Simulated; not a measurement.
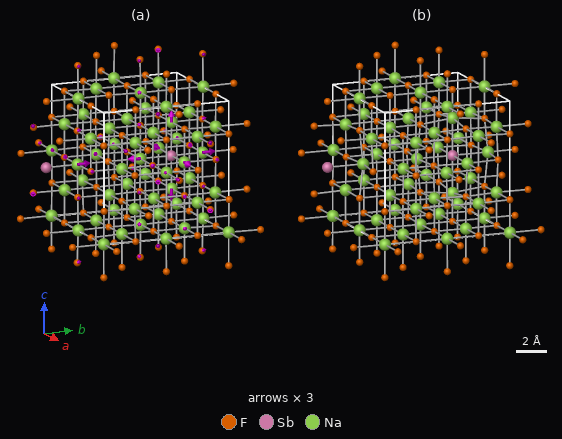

The structure of a defect cell of composition F31SbNa32 before (left) and after (right) a relaxation, at one scale. The purple arrows give the displacements, magnified 3 times.

The picture is a ball-and-stick view of the cell of the calculation (origin shifted), seen slightly off an axis.

Theory: DFT, PBEsol, PAW, plane waves. (plane-wave cutoff 420 eV; k-point mesh 1 × 1 × 1; mesh shifted by (0.25, 0.25, 0.25); no spin polarisation; atoms relaxed in a fixed cell; force threshold 0.03 eV/Å; at most 80 steps)

### Describe what moved and what it gained.

The energy falls by 3.956 eV per cell of the calculation in 4 geometry steps. The largest force component goes from 4.8 to 0.028 eV/Å. The largest moves, 0.33 Å, are those of Na atoms. By element the largest moves are Na 0.33 Å, F 0.13 Å, Sb 0.03 Å. The lattice vectors keep their values. Among the contacts that change: Na–Na 3.258 → 3.726 Å, Na–Na 3.273 → 3.713 Å, Na–Na 3.290 → 3.727 Å, Na–Na 3.297 → 3.712 Å. Bond angles that change, for instance: Na–F–Na 88.9° → 102.0°, Na–F–Na 90.2° → 101.9°, F–Na–F 179.8° → 168.0°. Cost: 21 s on 1 × NVIDIA H100 80GB HBM3 with 2 threads of AMD EPYC 7R13 Processor, peak memory 1.3 GiB.
